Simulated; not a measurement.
# Molecular dynamics, with input and output: CH6AlF3O (part 1 of 4)

The run: molecular dynamics of CH6AlF3O. Method and program: RKS PBE/cc-pVDZ.

It belongs to a series of runs on one base structure; here: dynamics from the highest image of the converged band. Figures and captions count atoms from 1; the log counts them from 0 in places.

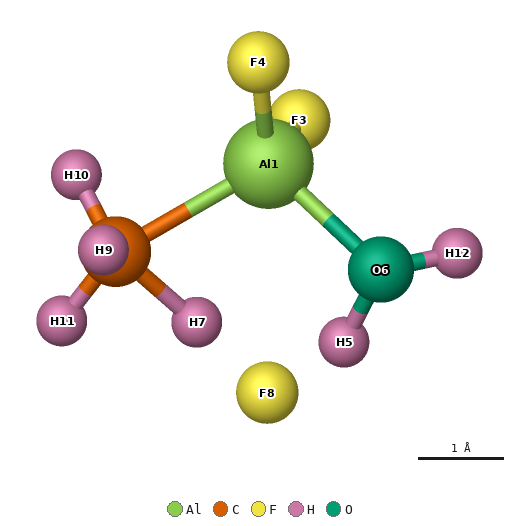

**Figure 1.** The input geometry (ball-and-stick view, seen at a tilt; atoms are numbered from 1 in the order of the input). Sticks mark near contacts.

**Input file**
```yaml
crystal:
  periodic: [false, false, false]
  atoms:
    - { symbol: Al, position_ang: [-0.558347, -0.854906, -0.005329] }
    - { symbol: C, position_ang: [0.980349, 0.097068, 1.033835] }
    - { symbol: F, position_ang: [0.006573, -1.928047, -1.204309] }
    - { symbol: F, position_ang: [-1.555313, -1.491853, 1.22127] }
    - { symbol: H, position_ang: [-0.564771, 1.086957, -1.22068] }
    - { symbol: O, position_ang: [-1.487338, 0.536162, -0.891542] }
    - { symbol: H, position_ang: [0.82739, 0.699163, -0.183432] }
    - { symbol: F, position_ang: [0.682165, 1.347241, -1.224723] }
    - { symbol: H, position_ang: [0.406175, 0.499203, 1.891681] }
    - { symbol: H, position_ang: [1.340168, -0.928979, 1.281154] }
    - { symbol: H, position_ang: [1.926118, 0.677019, 0.977507] }
    - { symbol: H, position_ang: [-2.003166, 0.260771, -1.67543] }
basis:
  gaussian: { orbitals: cc-pVDZ }
hamiltonian:
  xc: pbe
md:
  timestep: 0.5
  n_steps: 200
  ensemble: nve
  temperature: 100.0
  initial_velocities: maxwell_boltzmann
  seed: 8919
```

Run as:
```bash
dft run input.yaml --threads 2 --pin off --max-ram 3072MiB --backend cpu --events-out ev --progress --plain --runs-dir out
```

**Output**
```
Engine: dft, x86_64-unknown-linux-gnu
Functional definition: PBE
  parameter kappa = 0.804
  parameter beta = 0.06672455060314922
  exchange = pbe_x(kappa = kappa, mu = beta*pi^2/3)
  correlation = pbe_c(beta = beta)
1324 factors; their error is unknown
mean field evaluation 1: about -17906.8161 eV, gradient 8.3e1 eV
mean field evaluation 2: about -17882.6581 eV, gradient 1.4e2 eV
mean field evaluation 4: about -17919.4061 eV, gradient 5.3e0 eV
mean field evaluation 8: about -17919.3855 eV, gradient 2.1e-1 eV
mean field evaluation 16: about -17919.3856 eV, gradient 8.4e-5 eV
mean field -17919.38564111 eV, -658.5252761149 hartree, gradient 1.1e-5 eV, S^2 0.000000; 0 other end points of the search recorded, 0 dependent functions left out
the calculation of the forces begins
reference -17919.38568829 eV, -658.5252778488 hartree; 30, 30 occupied and 88, 88 virtual orbitals, 1324 factors
md step     0: t =     0.00 fs  T =   100.0 K  F+E_penalty+E_count = -17919.38564111 eV  E_kin = 0.129260 eV  conserved = -17919.25638111 eV  (29 SCF iters)
these checks for a lower state are left out or cut short: starts, cluster_reference, orbital_swaps, neighbouring_geometries, increment
1324 factors; their error is unknown
mean field -17919.38371537 eV, -658.5252053453 hartree, gradient 1.5e-5 eV, S^2 0.000000; 0 other end points of the search recorded, 0 dependent functions left out
the calculation of the forces begins
reference -17919.38376255 eV, -658.5252070790 hartree; 30, 30 occupied and 88, 88 virtual orbitals, 1324 factors
md step     1: t =     0.50 fs  T =    98.5 K  F+E_penalty+E_count = -17919.38371537 eV  E_kin = 0.127358 eV  conserved = -17919.25635689 eV  (32 SCF iters)
[... from here on the SCF iterations and repeated set-up lines of each step are left out, up to the last step ...]
md step     2: t =     1.00 fs  T =    94.4 K  F+E_penalty+E_count = -17919.37823966 eV  E_kin = 0.121961 eV  conserved = -17919.25627910 eV  (32 SCF iters)
md step     3: t =     1.50 fs  T =    88.4 K  F+E_penalty+E_count = -17919.37044942 eV  E_kin = 0.114280 eV  conserved = -17919.25616942 eV  (32 SCF iters)
md step     4: t =     2.00 fs  T =    82.0 K  F+E_penalty+E_count = -17919.36206759 eV  E_kin = 0.106005 eV  conserved = -17919.25606297 eV  (32 SCF iters)
md step     5: t =     2.50 fs  T =    76.4 K  F+E_penalty+E_count = -17919.35475864 eV  E_kin = 0.098763 eV  conserved = -17919.25599522 eV  (32 SCF iters)
md step     6: t =     3.00 fs  T =    72.4 K  F+E_penalty+E_count = -17919.34958290 eV  E_kin = 0.093596 eV  conserved = -17919.25598645 eV  (32 SCF iters)
md step     7: t =     3.50 fs  T =    70.1 K  F+E_penalty+E_count = -17919.34668536 eV  E_kin = 0.090653 eV  conserved = -17919.25603253 eV  (24 SCF iters)
md step     8: t =     4.00 fs  T =    69.0 K  F+E_penalty+E_count = -17919.34535679 eV  E_kin = 0.089249 eV  conserved = -17919.25610767 eV  (33 SCF iters)
md step     9: t =     4.50 fs  T =    68.3 K  F+E_penalty+E_count = -17919.34442637 eV  E_kin = 0.088249 eV  conserved = -17919.25617728 eV  (33 SCF iters)
md step    10: t =     5.00 fs  T =    67.0 K  F+E_penalty+E_count = -17919.34279294 eV  E_kin = 0.086579 eV  conserved = -17919.25621362 eV  (33 SCF iters)
md step    11: t =     5.50 fs  T =    64.7 K  F+E_penalty+E_count = -17919.33986239 eV  E_kin = 0.083658 eV  conserved = -17919.25620469 eV  (33 SCF iters)
md step    12: t =     6.00 fs  T =    61.6 K  F+E_penalty+E_count = -17919.33574245 eV  E_kin = 0.079586 eV  conserved = -17919.25615600 eV  (33 SCF iters)
md step    13: t =     6.50 fs  T =    58.1 K  F+E_penalty+E_count = -17919.33116842 eV  E_kin = 0.075083 eV  conserved = -17919.25608502 eV  (25 SCF iters)
md step    14: t =     7.00 fs  T =    55.1 K  F+E_penalty+E_count = -17919.32723639 eV  E_kin = 0.071223 eV  conserved = -17919.25601377 eV  (24 SCF iters)
md step    15: t =     7.50 fs  T =    53.5 K  F+E_penalty+E_count = -17919.32505822 eV  E_kin = 0.069096 eV  conserved = -17919.25596230 eV  (24 SCF iters)
md step    16: t =     8.00 fs  T =    53.8 K  F+E_penalty+E_count = -17919.32544220 eV  E_kin = 0.069498 eV  conserved = -17919.25594447 eV  (24 SCF iters)
md step    17: t =     8.50 fs  T =    56.2 K  F+E_penalty+E_count = -17919.32866864 eV  E_kin = 0.072703 eV  conserved = -17919.25596613 eV  (23 SCF iters)
md step    18: t =     9.00 fs  T =    60.6 K  F+E_penalty+E_count = -17919.33439410 eV  E_kin = 0.078369 eV  conserved = -17919.25602469 eV  (24 SCF iters)
md step    19: t =     9.50 fs  T =    66.2 K  F+E_penalty+E_count = -17919.34169290 eV  E_kin = 0.085583 eV  conserved = -17919.25610960 eV  (29 SCF iters)
md step    20: t =    10.00 fs  T =    72.0 K  F+E_penalty+E_count = -17919.34922814 eV  E_kin = 0.093025 eV  conserved = -17919.25620351 eV  (32 SCF iters)
md step    21: t =    10.50 fs  T =    76.8 K  F+E_penalty+E_count = -17919.35553057 eV  E_kin = 0.099246 eV  conserved = -17919.25628481 eV  (32 SCF iters)
md step    22: t =    11.00 fs  T =    79.7 K  F+E_penalty+E_count = -17919.35934236 eV  E_kin = 0.103010 eV  conserved = -17919.25633194 eV  (32 SCF iters)
md step    23: t =    11.50 fs  T =    80.2 K  F+E_penalty+E_count = -17919.35995349 eV  E_kin = 0.103624 eV  conserved = -17919.25632984 eV  (32 SCF iters)
md step    24: t =    12.00 fs  T =    78.3 K  F+E_penalty+E_count = -17919.35742948 eV  E_kin = 0.101153 eV  conserved = -17919.25627671 eV  (32 SCF iters)
md step    25: t =    12.50 fs  T =    74.6 K  F+E_penalty+E_count = -17919.35262645 eV  E_kin = 0.096438 eV  conserved = -17919.25618844 eV  (32 SCF iters)
md step    26: t =    13.00 fs  T =    70.3 K  F+E_penalty+E_count = -17919.34693585 eV  E_kin = 0.090840 eV  conserved = -17919.25609557 eV  (32 SCF iters)
md step    27: t =    13.50 fs  T =    66.4 K  F+E_penalty+E_count = -17919.34180852 eV  E_kin = 0.085776 eV  conserved = -17919.25603232 eV  (32 SCF iters)
md step    28: t =    14.00 fs  T =    63.6 K  F+E_penalty+E_count = -17919.33822822 eV  E_kin = 0.082207 eV  conserved = -17919.25602165 eV  (32 SCF iters)
md step    29: t =    14.50 fs  T =    62.1 K  F+E_penalty+E_count = -17919.33636263 eV  E_kin = 0.080299 eV  conserved = -17919.25606404 eV  (32 SCF iters)
md step    30: t =    15.00 fs  T =    61.4 K  F+E_penalty+E_count = -17919.33555616 eV  E_kin = 0.079419 eV  conserved = -17919.25613765 eV  (33 SCF iters)
md step    31: t =    15.50 fs  T =    60.7 K  F+E_penalty+E_count = -17919.33466371 eV  E_kin = 0.078455 eV  conserved = -17919.25620919 eV  (33 SCF iters)
md step    32: t =    16.00 fs  T =    59.0 K  F+E_penalty+E_count = -17919.33256086 eV  E_kin = 0.076312 eV  conserved = -17919.25624926 eV  (33 SCF iters)
md step    33: t =    16.50 fs  T =    56.0 K  F+E_penalty+E_count = -17919.32860222 eV  E_kin = 0.072359 eV  conserved = -17919.25624309 eV  (33 SCF iters)
md step    34: t =    17.00 fs  T =    51.6 K  F+E_penalty+E_count = -17919.32285939 eV  E_kin = 0.066666 eV  conserved = -17919.25619331 eV  (33 SCF iters)
md step    35: t =    17.50 fs  T =    46.4 K  F+E_penalty+E_count = -17919.31608998 eV  E_kin = 0.059974 eV  conserved = -17919.25611585 eV  (33 SCF iters)
md step    36: t =    18.00 fs  T =    41.4 K  F+E_penalty+E_count = -17919.30949535 eV  E_kin = 0.053462 eV  conserved = -17919.25603288 eV  (24 SCF iters)
md step    37: t =    18.50 fs  T =    37.5 K  F+E_penalty+E_count = -17919.30437436 eV  E_kin = 0.048408 eV  conserved = -17919.25596602 eV  (24 SCF iters)
md step    38: t =    19.00 fs  T =    35.5 K  F+E_penalty+E_count = -17919.30177975 eV  E_kin = 0.045848 eV  conserved = -17919.25593162 eV  (29 SCF iters)
md step    39: t =    19.50 fs  T =    35.8 K  F+E_penalty+E_count = -17919.30225482 eV  E_kin = 0.046317 eV  conserved = -17919.25593814 eV  (24 SCF iters)
md step    40: t =    20.00 fs  T =    38.5 K  F+E_penalty+E_count = -17919.30569661 eV  E_kin = 0.049712 eV  conserved = -17919.25598494 eV  (25 SCF iters)
md step    41: t =    20.50 fs  T =    42.8 K  F+E_penalty+E_count = -17919.31136565 eV  E_kin = 0.055303 eV  conserved = -17919.25606245 eV  (25 SCF iters)
md step    42: t =    21.00 fs  T =    47.9 K  F+E_penalty+E_count = -17919.31804204 eV  E_kin = 0.061889 eV  conserved = -17919.25615309 eV  (33 SCF iters)
md step    43: t =    21.50 fs  T =    52.7 K  F+E_penalty+E_count = -17919.32430767 eV  E_kin = 0.068074 eV  conserved = -17919.25623414 eV  (33 SCF iters)
md step    44: t =    22.00 fs  T =    56.2 K  F+E_penalty+E_count = -17919.32890591 eV  E_kin = 0.072623 eV  conserved = -17919.25628296 eV  (33 SCF iters)
md step    45: t =    22.50 fs  T =    57.9 K  F+E_penalty+E_count = -17919.33109548 eV  E_kin = 0.074812 eV  conserved = -17919.25628388 eV  (32 SCF iters)
md step    46: t =    23.00 fs  T =    57.8 K  F+E_penalty+E_count = -17919.33088707 eV  E_kin = 0.074651 eV  conserved = -17919.25623567 eV  (32 SCF iters)
md step    47: t =    23.50 fs  T =    56.4 K  F+E_penalty+E_count = -17919.32905281 eV  E_kin = 0.072898 eV  conserved = -17919.25615519 eV  (32 SCF iters)
md step    48: t =    24.00 fs  T =    54.8 K  F+E_penalty+E_count = -17919.32685778 eV  E_kin = 0.070785 eV  conserved = -17919.25607327 eV  (32 SCF iters)
md step    49: t =    24.50 fs  T =    53.8 K  F+E_penalty+E_count = -17919.32557864 eV  E_kin = 0.069555 eV  conserved = -17919.25602318 eV  (31 SCF iters)
md step    50: t =    25.00 fs  T =    54.1 K  F+E_penalty+E_count = -17919.32599257 eV  E_kin = 0.069967 eV  conserved = -17919.25602542 eV  (32 SCF iters)
md step    51: t =    25.50 fs  T =    55.7 K  F+E_penalty+E_count = -17919.32806524 eV  E_kin = 0.071988 eV  conserved = -17919.25607757 eV  (32 SCF iters)
md step    52: t =    26.00 fs  T =    57.9 K  F+E_penalty+E_count = -17919.33098626 eV  E_kin = 0.074830 eV  conserved = -17919.25615642 eV  (32 SCF iters)
md step    53: t =    26.50 fs  T =    59.8 K  F+E_penalty+E_count = -17919.33352619 eV  E_kin = 0.077297 eV  conserved = -17919.25622938 eV  (32 SCF iters)
md step    54: t =    27.00 fs  T =    60.6 K  F+E_penalty+E_count = -17919.33453928 eV  E_kin = 0.078271 eV  conserved = -17919.25626878 eV  (32 SCF iters)
md step    55: t =    27.50 fs  T =    59.7 K  F+E_penalty+E_count = -17919.33339209 eV  E_kin = 0.077130 eV  conserved = -17919.25626235 eV  (32 SCF iters)
md step    56: t =    28.00 fs  T =    57.2 K  F+E_penalty+E_count = -17919.33016528 eV  E_kin = 0.073951 eV  conserved = -17919.25621405 eV  (32 SCF iters)
md step    57: t =    28.50 fs  T =    53.7 K  F+E_penalty+E_count = -17919.32560177 eV  E_kin = 0.069462 eV  conserved = -17919.25613971 eV  (29 SCF iters)
md step    58: t =    29.00 fs  T =    50.1 K  F+E_penalty+E_count = -17919.32086634 eV  E_kin = 0.064806 eV  conserved = -17919.25605995 eV  (32 SCF iters)
md step    59: t =    29.50 fs  T =    47.4 K  F+E_penalty+E_count = -17919.31722383 eV  E_kin = 0.061230 eV  conserved = -17919.25599390 eV  (32 SCF iters)
md step    60: t =    30.00 fs  T =    46.2 K  F+E_penalty+E_count = -17919.31573284 eV  E_kin = 0.059777 eV  conserved = -17919.25595556 eV  (32 SCF iters)
md step    61: t =    30.50 fs  T =    47.2 K  F+E_penalty+E_count = -17919.31701924 eV  E_kin = 0.061067 eV  conserved = -17919.25595198 eV  (32 SCF iters)
md step    62: t =    31.00 fs  T =    50.4 K  F+E_penalty+E_count = -17919.32116139 eV  E_kin = 0.065179 eV  conserved = -17919.25598281 eV  (32 SCF iters)
md step    63: t =    31.50 fs  T =    55.4 K  F+E_penalty+E_count = -17919.32769574 eV  E_kin = 0.071655 eV  conserved = -17919.25604057 eV  (32 SCF iters)
md step    64: t =    32.00 fs  T =    61.6 K  F+E_penalty+E_count = -17919.33573729 eV  E_kin = 0.079626 eV  conserved = -17919.25611132 eV  (31 SCF iters)
md step    65: t =    32.50 fs  T =    68.1 K  F+E_penalty+E_count = -17919.34419997 eV  E_kin = 0.088022 eV  conserved = -17919.25617834 eV  (32 SCF iters)
md step    66: t =    33.00 fs  T =    74.2 K  F+E_penalty+E_count = -17919.35207620 eV  E_kin = 0.095853 eV  conserved = -17919.25622331 eV  (31 SCF iters)
md step    67: t =    33.50 fs  T =    79.3 K  F+E_penalty+E_count = -17919.35872311 eV  E_kin = 0.102491 eV  conserved = -17919.25623197 eV  (32 SCF iters)
md step    68: t =    34.00 fs  T =    83.5 K  F+E_penalty+E_count = -17919.36406949 eV  E_kin = 0.107868 eV  conserved = -17919.25620193 eV  (32 SCF iters)
md step    69: t =    34.50 fs  T =    87.0 K  F+E_penalty+E_count = -17919.36864812 eV  E_kin = 0.112503 eV  conserved = -17919.25614516 eV  (31 SCF iters)
md step    70: t =    35.00 fs  T =    90.8 K  F+E_penalty+E_count = -17919.37340405 eV  E_kin = 0.117318 eV  conserved = -17919.25608623 eV  (32 SCF iters)
md step    71: t =    35.50 fs  T =    95.4 K  F+E_penalty+E_count = -17919.37931036 eV  E_kin = 0.123256 eV  conserved = -17919.25605437 eV  (31 SCF iters)
md step    72: t =    36.00 fs  T =   101.2 K  F+E_penalty+E_count = -17919.38692444 eV  E_kin = 0.130855 eV  conserved = -17919.25606912 eV  (32 SCF iters)
md step    73: t =    36.50 fs  T =   108.3 K  F+E_penalty+E_count = -17919.39608282 eV  E_kin = 0.139950 eV  conserved = -17919.25613255 eV  (32 SCF iters)
md step    74: t =    37.00 fs  T =   115.8 K  F+E_penalty+E_count = -17919.40587643 eV  E_kin = 0.149650 eV  conserved = -17919.25622625 eV  (32 SCF iters)
md step    75: t =    37.50 fs  T =   122.7 K  F+E_penalty+E_count = -17919.41493318 eV  E_kin = 0.158613 eV  conserved = -17919.25631981 eV  (32 SCF iters)
md step    76: t =    38.00 fs  T =   128.0 K  F+E_penalty+E_count = -17919.42188627 eV  E_kin = 0.165503 eV  conserved = -17919.25638285 eV  (29 SCF iters)
md step    77: t =    38.50 fs  T =   131.1 K  F+E_penalty+E_count = -17919.42584432 eV  E_kin = 0.169449 eV  conserved = -17919.25639526 eV  (32 SCF iters)
md step    78: t =    39.00 fs  T =   131.8 K  F+E_penalty+E_count = -17919.42670327 eV  E_kin = 0.170351 eV  conserved = -17919.25635239 eV  (32 SCF iters)
md step    79: t =    39.50 fs  T =   130.7 K  F+E_penalty+E_count = -17919.42521868 eV  E_kin = 0.168954 eV  conserved = -17919.25626478 eV  (32 SCF iters)
md step    80: t =    40.00 fs  T =   129.0 K  F+E_penalty+E_count = -17919.42283632 eV  E_kin = 0.166681 eV  conserved = -17919.25615527 eV  (32 SCF iters)
md step    81: t =    40.50 fs  T =   127.9 K  F+E_penalty+E_count = -17919.42133027 eV  E_kin = 0.165277 eV  conserved = -17919.25605351 eV  (32 SCF iters)
md step    82: t =    41.00 fs  T =   128.7 K  F+E_penalty+E_count = -17919.42233672 eV  E_kin = 0.166348 eV  conserved = -17919.25598839 eV  (32 SCF iters)
md step    83: t =    41.50 fs  T =   132.2 K  F+E_penalty+E_count = -17919.42690223 eV  E_kin = 0.170922 eV  conserved = -17919.25598017 eV  (32 SCF iters)
md step    84: t =    42.00 fs  T =   138.6 K  F+E_penalty+E_count = -17919.43517698 eV  E_kin = 0.179145 eV  conserved = -17919.25603225 eV  (32 SCF iters)
md step    85: t =    42.50 fs  T =   147.2 K  F+E_penalty+E_count = -17919.44636203 eV  E_kin = 0.190232 eV  conserved = -17919.25613032 eV  (32 SCF iters)
md step    86: t =    43.00 fs  T =   156.8 K  F+E_penalty+E_count = -17919.45893584 eV  E_kin = 0.202690 eV  conserved = -17919.25624606 eV  (32 SCF iters)
md step    87: t =    43.50 fs  T =   166.1 K  F+E_penalty+E_count = -17919.47109706 eV  E_kin = 0.214751 eV  conserved = -17919.25634591 eV  (32 SCF iters)
md step    88: t =    44.00 fs  T =   174.0 K  F+E_penalty+E_count = -17919.48128875 eV  E_kin = 0.224888 eV  conserved = -17919.25640110 eV  (32 SCF iters)
md step    89: t =    44.50 fs  T =   179.7 K  F+E_penalty+E_count = -17919.48864881 eV  E_kin = 0.232253 eV  conserved = -17919.25639591 eV  (32 SCF iters)
md step    90: t =    45.00 fs  T =   183.3 K  F+E_penalty+E_count = -17919.49325381 eV  E_kin = 0.236920 eV  conserved = -17919.25633343 eV  (31 SCF iters)
md step    91: t =    45.50 fs  T =   185.5 K  F+E_penalty+E_count = -17919.49607187 eV  E_kin = 0.239837 eV  conserved = -17919.25623513 eV  (31 SCF iters)
md step    92: t =    46.00 fs  T =   187.6 K  F+E_penalty+E_count = -17919.49862733 eV  E_kin = 0.242493 eV  conserved = -17919.25613431 eV  (31 SCF iters)
md step    93: t =    46.50 fs  T =   190.6 K  F+E_penalty+E_count = -17919.50248381 eV  E_kin = 0.246420 eV  conserved = -17919.25606411 eV  (30 SCF iters)
md step    94: t =    47.00 fs  T =   195.5 K  F+E_penalty+E_count = -17919.50873706 eV  E_kin = 0.252694 eV  conserved = -17919.25604313 eV  (31 SCF iters)
md step    95: t =    47.50 fs  T =   202.4 K  F+E_penalty+E_count = -17919.51772066 eV  E_kin = 0.261650 eV  conserved = -17919.25607045 eV  (29 SCF iters)
md step    96: t =    48.00 fs  T =   211.1 K  F+E_penalty+E_count = -17919.52901446 eV  E_kin = 0.272885 eV  conserved = -17919.25612926 eV  (31 SCF iters)
md step    97: t =    48.50 fs  T =   220.9 K  F+E_penalty+E_count = -17919.54169824 eV  E_kin = 0.285501 eV  conserved = -17919.25619767 eV  (31 SCF iters)
md step    98: t =    49.00 fs  T =   230.9 K  F+E_penalty+E_count = -17919.55468706 eV  E_kin = 0.298427 eV  conserved = -17919.25625967 eV  (31 SCF iters)
md step    99: t =    49.50 fs  T =   240.4 K  F+E_penalty+E_count = -17919.56699044 eV  E_kin = 0.310682 eV  conserved = -17919.25630853 eV  (31 SCF iters)
md step   100: t =    50.00 fs  T =   248.7 K  F+E_penalty+E_count = -17919.57783462 eV  E_kin = 0.321491 eV  conserved = -17919.25634381 eV  (31 SCF iters)
md step   101: t =    50.50 fs  T =   255.5 K  F+E_penalty+E_count = -17919.58668748 eV  E_kin = 0.330323 eV  conserved = -17919.25636491 eV  (30 SCF iters)
md step   102: t =    51.00 fs  T =   260.6 K  F+E_penalty+E_count = -17919.59327550 eV  E_kin = 0.336908 eV  conserved = -17919.25636713 eV  (31 SCF iters)
md step   103: t =    51.50 fs  T =   264.1 K  F+E_penalty+E_count = -17919.59765521 eV  E_kin = 0.341313 eV  conserved = -17919.25634180 eV  (31 SCF iters)
md step   104: t =    52.00 fs  T =   266.2 K  F+E_penalty+E_count = -17919.60032977 eV  E_kin = 0.344047 eV  conserved = -17919.25628269 eV  (31 SCF iters)
md step   105: t =    52.50 fs  T =   267.8 K  F+E_penalty+E_count = -17919.60231432 eV  E_kin = 0.346118 eV  conserved = -17919.25619609 eV  (31 SCF iters)
```

Run time: the PBE/cc-pVDZ dynamics run behind this (12 atoms in its input) took 6.8 min of wall time on 2 threads of Intel Xeon Platinum 8488C (Sapphire Rapids), with a peak memory of 0.18 GiB. The host was shared, so the time is rough. The program was a development build.
